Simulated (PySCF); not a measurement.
# C4H8OSi: core binding energies at several levels of theory, part 2 of 4

PySCF 2.14.0. Atoms count from 0. Earlier steps stand in the parts before.

**5. X-ray photoelectron lines: PBE0, X2C**

What the job is given:

```
{"job": {"kind": "xps", "xc": "PBE0"}, "charge": 0, "multiplicity": 1}
Si     2.562329     0.552561     0.639930
O      1.060053     0.081080     0.070832
C     -0.107076     0.183661     0.755992
C     -1.269821    -0.190357     0.246027
C     -2.713905    -0.327916     0.421280
C     -2.023230    -0.742418    -0.874862
H      2.914448    -0.203005     1.881011
H      2.572104     2.014656     0.951297
H      3.523486     0.244518    -0.450078
H     -0.049023     0.596893     1.772559
H     -3.095600    -1.121865     1.073841
H     -3.338683     0.572802     0.404023
H     -1.935004    -1.813362    -1.090789
H     -2.176677    -0.118071    -1.762582
```

Method: delta-SCF UKS PBE0, pcX-2 on the ionised atom, pcseg-1 elsewhere, spin-free X2C.

Output:

```text
ground state, core basis on atom 0 (Si), 170 functions
  cycle   1  E = -522.13259682  |g| = 5.66e-01
  cycle   2  E = -522.04792802  |g| = 8.76e-01
  cycle   3  E = -522.19622109  |g| = 7.64e-02
  cycle   4  E = -522.19679831  |g| = 5.24e-02
  cycle   5  E = -522.19747339  |g| = 1.19e-02
  cycle   6  E = -522.19750497  |g| = 3.15e-03
  cycle   7  E = -522.19750866  |g| = 3.27e-04
  E(ground) = -522.19743802 Eh
hole in Si 1s of atom 0
  cycle   1  E = -453.31429762  |g| = 4.38e+00
  cycle   2  E = -452.90744685  |g| = 2.23e+00
  cycle   3  E = -453.58339325  |g| = 1.15e+00
  cycle   4  E = -454.28568764  |g| = 4.54e-01
  cycle   5  E = -454.34822774  |g| = 2.84e-01
  cycle   6  E = -454.38206171  |g| = 6.38e-02
  cycle   7  E = -454.38383269  |g| = 1.50e-02
  cycle   8  E = -454.38393253  |g| = 5.24e-03
  cycle   9  E = -454.38394507  |g| = 1.44e-03
  cycle  10  E = -454.38394632  |g| = 4.69e-04
  E(ion) = -454.38388842 Eh   <S^2> = 0.7519   hole on atom = 1.000   binding energy = 1845.301 eV
hole in Si 2p of atom 0
  cycle   1  E = -517.92637942  |g| = 1.22e+00
  cycle   2  E = -517.78788784  |g| = 1.06e+00
  cycle   3  E = -518.17165735  |g| = 3.62e-01
  cycle   4  E = -518.23895662  |g| = 1.31e-01
  cycle   5  E = -518.24558960  |g| = 6.21e-02
  cycle   6  E = -518.24721542  |g| = 2.38e-02
  cycle   7  E = -518.24746689  |g| = 4.99e-03
  cycle   8  E = -518.24747721  |g| = 1.35e-03
  cycle   9  E = -518.24747775  |g| = 4.52e-04
  E(ion) = -518.24742386 Eh   <S^2> = 0.7524   hole on atom = 1.002   binding energy = 107.485 eV
  2p3/2 = 107.240 eV   2p1/2 = 107.858 eV
ground state, core basis on atom 1 (O), 159 functions
  cycle   1  E = -522.15788061  |g| = 9.21e-02
  cycle   2  E = -522.15760399  |g| = 4.83e-02
  cycle   3  E = -522.15750636  |g| = 5.34e-02
  cycle   4  E = -522.15807557  |g| = 4.04e-03
  cycle   5  E = -522.15807890  |g| = 1.18e-03
  cycle   6  E = -522.15807894  |g| = 1.19e-04
  E(ground) = -522.15802834 Eh
hole in O 1s of atom 1
  cycle   1  E = -501.56652066  |g| = 2.24e+00
  cycle   2  E = -501.04221206  |g| = 2.22e+00
  cycle   3  E = -502.27789925  |g| = 5.17e-01
  cycle   4  E = -502.31900766  |g| = 4.07e-01
  cycle   5  E = -502.40298767  |g| = 3.85e-02
  cycle   6  E = -502.40345796  |g| = 1.17e-02
  cycle   7  E = -502.40352048  |g| = 3.33e-03
  cycle   8  E = -502.40352521  |g| = 7.33e-04
  cycle   9  E = -502.40352648  |g| = 3.54e-04
  E(ion) = -502.40360106 Eh   <S^2> = 0.7583   hole on atom = 1.000   binding energy = 537.545 eV
ground state, core basis on atom 2 (C), 159 functions
  cycle   1  E = -522.12847016  |g| = 8.80e-02
  cycle   2  E = -522.12722680  |g| = 1.06e-01
  cycle   3  E = -522.12918826  |g| = 2.10e-02
  cycle   4  E = -522.12924919  |g| = 9.89e-03
  cycle   5  E = -522.12927372  |g| = 8.73e-04
  cycle   6  E = -522.12927359  |g| = 2.28e-04
  E(ground) = -522.12915626 Eh
hole in C 1s of atom 2
  cycle   1  E = -510.85062061  |g| = 1.52e+00
  cycle   2  E = -510.08214237  |g| = 1.90e+00
  cycle   3  E = -511.36137099  |g| = 3.63e-01
  cycle   4  E = -511.40260312  |g| = 2.03e-01
  cycle   5  E = -511.42154233  |g| = 6.47e-02
  cycle   6  E = -511.42319596  |g| = 2.09e-02
  cycle   7  E = -511.42341429  |g| = 4.46e-03
  cycle   8  E = -511.42346986  |g| = 3.01e-03
  cycle   9  E = -511.42349364  |g| = 1.93e-03
  cycle  10  E = -511.42350694  |g| = 8.44e-04
  cycle  11  E = -511.42350709  |g| = 2.34e-04
  E(ion) = -511.42341163 Eh   <S^2> = 0.7854   hole on atom = 1.000   binding energy = 291.318 eV
ground state, core basis on atom 3 (C), 159 functions
  cycle   1  E = -522.12933841  |g| = 6.19e-02
  cycle   2  E = -522.12907093  |g| = 4.08e-02
  cycle   3  E = -522.12917396  |g| = 3.49e-02
  cycle   4  E = -522.12947237  |g| = 4.06e-03
  cycle   5  E = -522.12947402  |g| = 3.74e-04
  E(ground) = -522.12938141 Eh
hole in C 1s of atom 3
  cycle   1  E = -510.90853902  |g| = 1.53e+00
  cycle   2  E = -510.17312815  |g| = 1.90e+00
  cycle   3  E = -511.41478763  |g| = 4.27e-01
  cycle   4  E = -511.45038318  |g| = 3.18e-01
  cycle   5  E = -511.48864347  |g| = 5.28e-02
  cycle   6  E = -511.48974588  |g| = 1.05e-02
  cycle   7  E = -511.48982261  |g| = 4.86e-03
  cycle   8  E = -511.48985165  |g| = 2.61e-03
  cycle   9  E = -511.48986447  |g| = 1.39e-03
  cycle  10  E = -511.48986964  |g| = 5.07e-04
  cycle  11  E = -511.48987050  |g| = 1.39e-04
  E(ion) = -511.48984739 Eh   <S^2> = 0.7781   hole on atom = 1.000   binding energy = 289.516 eV
ground state, core basis on atom 4 (C), 159 functions
  cycle   1  E = -522.12665529  |g| = 5.96e-02
  cycle   2  E = -522.12661405  |g| = 2.23e-02
  cycle   3  E = -522.12662615  |g| = 2.11e-02
  cycle   4  E = -522.12672756  |g| = 3.43e-03
  cycle   5  E = -522.12673051  |g| = 2.56e-04
  E(ground) = -522.12668467 Eh
hole in C 1s of atom 4
  cycle   1  E = -510.89608471  |g| = 1.52e+00
  cycle   2  E = -510.41155170  |g| = 1.70e+00
  cycle   3  E = -511.40947816  |g| = 3.33e-01
  cycle   4  E = -511.43687188  |g| = 2.19e-01
  cycle   5  E = -511.45808516  |g| = 4.34e-02
  cycle   6  E = -511.45880767  |g| = 1.30e-02
  cycle   7  E = -511.45889290  |g| = 3.21e-03
  cycle   8  E = -511.45889900  |g| = 2.07e-03
  cycle   9  E = -511.45890321  |g| = 6.17e-04
  cycle  10  E = -511.45890383  |g| = 2.03e-04
  E(ion) = -511.45882161 Eh   <S^2> = 0.7642   hole on atom = 1.000   binding energy = 290.287 eV
ground state, core basis on atom 5 (C), 159 functions
  cycle   1  E = -522.12678164  |g| = 5.87e-02
  cycle   2  E = -522.12676263  |g| = 1.73e-02
  cycle   3  E = -522.12676213  |g| = 1.72e-02
  cycle   4  E = -522.12683268  |g| = 1.21e-03
  cycle   5  E = -522.12683413  |g| = 2.62e-04
  E(ground) = -522.12676628 Eh
hole in C 1s of atom 5
  cycle   1  E = -510.89868471  |g| = 1.52e+00
  cycle   2  E = -510.40492059  |g| = 1.70e+00
  cycle   3  E = -511.41475885  |g| = 3.22e-01
  cycle   4  E = -511.44389062  |g| = 1.90e-01
  cycle   5  E = -511.46091312  |g| = 4.45e-02
  cycle   6  E = -511.46169556  |g| = 1.52e-02
  cycle   7  E = -511.46179851  |g| = 3.95e-03
  cycle   8  E = -511.46180665  |g| = 1.88e-03
  cycle   9  E = -511.46181114  |g| = 5.72e-04
  cycle  10  E = -511.46181145  |g| = 1.64e-04
  E(ion) = -511.46176758 Eh   <S^2> = 0.7642   hole on atom = 1.000   binding energy = 290.209 eV
```

It took 1.9 min on 1 thread of Arm Neoverse N1, shared host; peak memory 0.64 GiB.

The holes in one table. −ε is the ground-state orbital energy:

| hole | stands for | environment | ΔSCF (eV; 2p as the shell's mean) | −ε (eV) | ⟨S²⟩ |
| --- | --- | --- | --- | --- | --- |
| Si1s on Si0 | Si0 | silicon bonded to O, 3 H | 1845.30 | 1807.4 | 0.752 |
| Si2p on Si0 | Si0 | silicon bonded to O, 3 H | 107.45 | 100.2 | 0.752 |
| O1s on O1 | O1 | oxygen bonded to C, Si | 537.55 | 523.5 | 0.758 |
| C1s on C2 | C2 | alkene carbon bearing oxygen | 291.32 | 279.9 | 0.785 |
| C1s on C3 | C3 | β carbon of an enol-ether or enamine type C=C | 289.52 | 278.4 | 0.778 |
| C1s on C4 | C4 | three-membered-ring carbon | 290.29 | 278.6 | 0.764 |
| C1s on C5 | C5 | three-membered-ring carbon | 290.21 | 278.6 | 0.764 |

With the spin-orbit splitting: Si0 2p3/2 107.24, 2p1/2 107.86 eV. The table gives each 2p level as the mean over the whole 2p shell (two parts 2p3/2, one part 2p1/2), which differs a little from the single hole in the log.

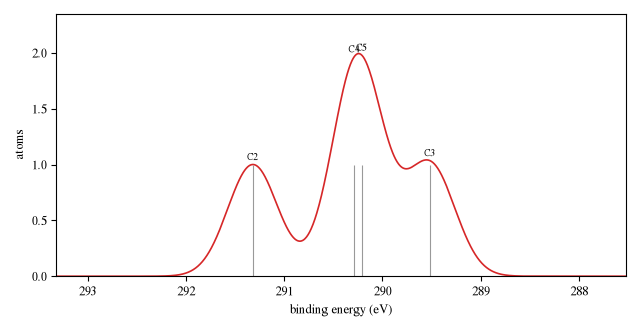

The C1s photoelectron lines, weighted by the number of atoms. Lines are broadened to a width of 0.60 eV (Gaussian).

**6. Core-electron binding energies: PBE, X2C**

The job, as its differences from that of step 5:

```diff
@@ -1,2 +1,2 @@
-{"job": {"kind": "xps", "xc": "PBE0"}, "charge": 0, "multiplicity": 1}
+{"job": {"kind": "xps", "xc": "PBE"}, "charge": 0, "multiplicity": 1}
 Si     2.562329     0.552561     0.639930
```

With the program's defaults for keys left out, this is: delta-SCF UKS PBE, pcX-2 on the ionised atom, pcseg-1 elsewhere, spin-free X2C.

Output:

```text
ground state, core basis on atom 0 (Si), 170 functions
  cycle   1  E = -522.05282197  |g| = 6.90e-01
  cycle   2  E = -521.68983953  |g| = 1.49e+00
  cycle   3  E = -522.14834241  |g| = 1.81e-01
  cycle   4  E = -522.15216652  |g| = 1.24e-01
  cycle   5  E = -522.15573847  |g| = 4.49e-02
  cycle   6  E = -522.15626120  |g| = 1.05e-02
  cycle   7  E = -522.15628689  |g| = 1.06e-03
  cycle   8  E = -522.15628814  |g| = 5.20e-04
  cycle   9  E = -522.15629042  |g| = 1.13e-04
  E(ground) = -522.15619751 Eh
hole in Si 1s of atom 0
  cycle   1  E = -453.30667816  |g| = 4.41e+00
  cycle   2  E = -445.86977542  |g| = 3.83e+00
  cycle   3  E = -418.91058058  |g| = 5.94e+00
  cycle   4  E = -453.70913216  |g| = 1.06e+00
  cycle   5  E = -453.56602945  |g| = 1.40e+00
  cycle   6  E = -454.35967150  |g| = 2.28e-01
  cycle   7  E = -454.38011754  |g| = 1.13e-01
  cycle   8  E = -454.38560699  |g| = 5.13e-02
  cycle   9  E = -454.38693972  |g| = 1.55e-02
  cycle  10  E = -454.38705706  |g| = 4.58e-03
  cycle  11  E = -454.38706590  |g| = 1.70e-03
  cycle  12  E = -454.38706718  |g| = 2.87e-04
  E(ion) = -454.38699352 Eh   <S^2> = 0.7514   hole on atom = 1.000   binding energy = 1844.094 eV
hole in Si 2p of atom 0
  cycle   1  E = -517.89418514  |g| = 1.23e+00
  cycle   2  E = -515.08230508  |g| = 2.09e+00
  cycle   3  E = -517.63414901  |g| = 9.65e-01
  cycle   4  E = -518.14849154  |g| = 3.74e-01
  cycle   5  E = -518.17279999  |g| = 3.22e-01
  cycle   6  E = -518.21731550  |g| = 6.44e-02
  cycle   7  E = -518.21923418  |g| = 2.45e-02
  cycle   8  E = -518.21951736  |g| = 7.09e-03
  cycle   9  E = -518.21954222  |g| = 1.93e-03
  cycle  10  E = -518.21954349  |g| = 8.18e-04
  cycle  11  E = -518.21954366  |g| = 1.21e-04
  E(ion) = -518.21947555 Eh   <S^2> = 0.7517   hole on atom = 1.002   binding energy = 107.124 eV
  2p3/2 = 106.866 eV   2p1/2 = 107.492 eV
ground state, core basis on atom 1 (O), 159 functions
  cycle   1  E = -522.11492132  |g| = 1.16e-01
  cycle   2  E = -522.11338912  |g| = 9.23e-02
  cycle   3  E = -522.11248140  |g| = 1.12e-01
  cycle   4  E = -522.11521682  |g| = 1.61e-02
  cycle   5  E = -522.11527872  |g| = 4.46e-03
  cycle   6  E = -522.11528258  |g| = 4.26e-04
  E(ground) = -522.11520970 Eh
hole in O 1s of atom 1
  cycle   1  E = -501.53113620  |g| = 2.26e+00
  cycle   2  E = -499.79699685  |g| = 2.86e+00
  cycle   3  E = -501.83831249  |g| = 9.56e-01
  cycle   4  E = -502.04191704  |g| = 7.84e-01
  cycle   5  E = -502.36571487  |g| = 1.09e-01
  cycle   6  E = -502.36900374  |g| = 4.98e-02
  cycle   7  E = -502.37013058  |g| = 1.65e-02
  cycle   8  E = -502.37025990  |g| = 1.73e-03
  cycle   9  E = -502.37026069  |g| = 4.80e-04
  E(ion) = -502.37033810 Eh   <S^2> = 0.7567   hole on atom = 1.000   binding energy = 537.285 eV
ground state, core basis on atom 2 (C), 159 functions
  cycle   1  E = -522.08621785  |g| = 1.02e-01
  cycle   2  E = -522.08271078  |g| = 1.56e-01
  cycle   3  E = -522.08685252  |g| = 3.94e-02
  cycle   4  E = -522.08695438  |g| = 2.81e-02
  cycle   5  E = -522.08716642  |g| = 2.74e-03
  cycle   6  E = -522.08716533  |g| = 8.01e-04
  cycle   7  E = -522.08716551  |g| = 1.34e-04
  E(ground) = -522.08700429 Eh
hole in C 1s of atom 2
  cycle   1  E = -510.82590575  |g| = 1.53e+00
  cycle   2  E = -508.78471844  |g| = 2.57e+00
  cycle   3  E = -511.23832701  |g| = 5.67e-01
  cycle   4  E = -511.22254291  |g| = 6.21e-01
  cycle   5  E = -511.39035136  |g| = 1.34e-01
  cycle   6  E = -511.39700997  |g| = 5.67e-02
  cycle   7  E = -511.39849016  |g| = 1.35e-02
  cycle   8  E = -511.39856424  |g| = 5.35e-03
  cycle   9  E = -511.39857940  |g| = 1.10e-03
  cycle  10  E = -511.39858058  |g| = 4.92e-04
  E(ion) = -511.39844100 Eh   <S^2> = 0.7706   hole on atom = 1.000   binding energy = 290.851 eV
ground state, core basis on atom 3 (C), 159 functions
  cycle   1  E = -522.08711540  |g| = 7.63e-02
  cycle   2  E = -522.08609963  |g| = 6.81e-02
  cycle   3  E = -522.08593391  |g| = 7.18e-02
  cycle   4  E = -522.08725597  |g| = 1.32e-02
  cycle   5  E = -522.08729300  |g| = 1.30e-03
  cycle   6  E = -522.08729445  |g| = 4.73e-04
  E(ground) = -522.08715737 Eh
hole in C 1s of atom 3
  cycle   1  E = -510.88074260  |g| = 1.54e+00
  cycle   2  E = -509.18855844  |g| = 2.42e+00
  cycle   3  E = -511.31013201  |g| = 5.97e-01
  cycle   4  E = -511.30193942  |g| = 6.39e-01
  cycle   5  E = -511.45723551  |g| = 9.70e-02
  cycle   6  E = -511.46059801  |g| = 4.68e-02
  cycle   7  E = -511.46164234  |g| = 1.44e-02
  cycle   8  E = -511.46174243  |g| = 2.88e-03
  cycle   9  E = -511.46174719  |g| = 9.64e-04
  cycle  10  E = -511.46174790  |g| = 4.16e-04
  E(ion) = -511.46169558 Eh   <S^2> = 0.7685   hole on atom = 1.000   binding energy = 289.134 eV
ground state, core basis on atom 4 (C), 159 functions
  cycle   1  E = -522.08479614  |g| = 7.35e-02
  cycle   2  E = -522.08464645  |g| = 3.10e-02
  cycle   3  E = -522.08448264  |g| = 4.01e-02
  cycle   4  E = -522.08484925  |g| = 9.52e-03
  cycle   5  E = -522.08487301  |g| = 9.05e-04
  cycle   6  E = -522.08487308  |g| = 3.14e-04
  E(ground) = -522.08481077 Eh
hole in C 1s of atom 4
  cycle   1  E = -510.86691072  |g| = 1.53e+00
  cycle   2  E = -509.54849895  |g| = 2.21e+00
  cycle   3  E = -511.27697951  |g| = 5.65e-01
  cycle   4  E = -511.26748353  |g| = 5.89e-01
  cycle   5  E = -511.42491108  |g| = 1.18e-01
  cycle   6  E = -511.42957072  |g| = 5.24e-02
  cycle   7  E = -511.43081165  |g| = 1.51e-02
  cycle   8  E = -511.43091421  |g| = 5.42e-03
  cycle   9  E = -511.43092787  |g| = 6.83e-04
  cycle  10  E = -511.43092929  |g| = 4.05e-04
  E(ion) = -511.43081570 Eh   <S^2> = 0.7612   hole on atom = 1.000   binding energy = 289.910 eV
ground state, core basis on atom 5 (C), 159 functions
  cycle   1  E = -522.08491103  |g| = 7.30e-02
  cycle   2  E = -522.08478629  |g| = 2.81e-02
  cycle   3  E = -522.08458646  |g| = 3.94e-02
  cycle   4  E = -522.08495338  |g| = 9.73e-03
  cycle   5  E = -522.08497722  |g| = 9.02e-04
  cycle   6  E = -522.08497801  |g| = 3.97e-04
  E(ground) = -522.08488742 Eh
hole in C 1s of atom 5
  cycle   1  E = -510.86930408  |g| = 1.53e+00
  cycle   2  E = -509.57932759  |g| = 2.20e+00
  cycle   3  E = -511.29060157  |g| = 5.34e-01
  cycle   4  E = -511.28701584  |g| = 5.38e-01
  cycle   5  E = -511.42711182  |g| = 1.23e-01
  cycle   6  E = -511.43212368  |g| = 5.84e-02
  cycle   7  E = -511.43354494  |g| = 1.38e-02
  cycle   8  E = -511.43362815  |g| = 4.23e-03
  cycle   9  E = -511.43363650  |g| = 5.26e-04
  cycle  10  E = -511.43363815  |g| = 2.60e-04
  E(ion) = -511.43357389 Eh   <S^2> = 0.7612   hole on atom = 1.000   binding energy = 289.837 eV
```

It took 59 s on 1 thread of Arm Neoverse N1, shared host; peak memory 0.56 GiB.

The holes in one table. −ε is the ground-state orbital energy:

```csv
hole,stands for,environment,ΔSCF (eV; 2p as the shell's mean),−ε (eV),⟨S²⟩
Si1s on Si0,Si0,"silicon bonded to O, 3 H",1844.09,1784.2,0.751
Si2p on Si0,Si0,"silicon bonded to O, 3 H",107.07,94.7,0.752
O1s on O1,O1,"oxygen bonded to C, Si",537.29,511.1,0.757
C1s on C2,C2,alkene carbon bearing oxygen,290.85,270.6,0.771
C1s on C3,C3,β carbon of an enol-ether or enamine type C=C,289.13,269.0,0.769
C1s on C4,C4,three-membered-ring carbon,289.91,269.4,0.761
C1s on C5,C5,three-membered-ring carbon,289.84,269.3,0.761
```

With the spin-orbit splitting: Si0 2p3/2 106.87, 2p1/2 107.49 eV. The table gives each 2p level as the mean over the whole 2p shell (two parts 2p3/2, one part 2p1/2), which differs a little from the single hole in the log.

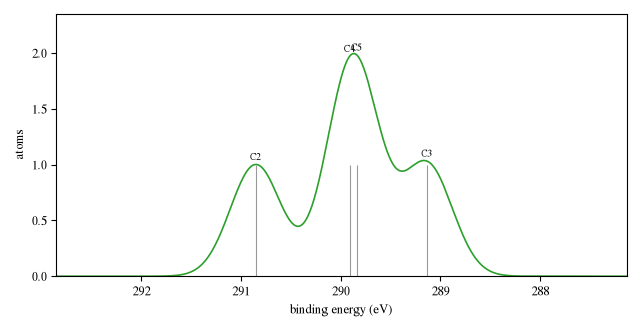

The C1s photoelectron lines, weighted by the number of atoms. Lines are broadened to a width of 0.60 eV (Gaussian).

(Continued in part 3 of 4.)
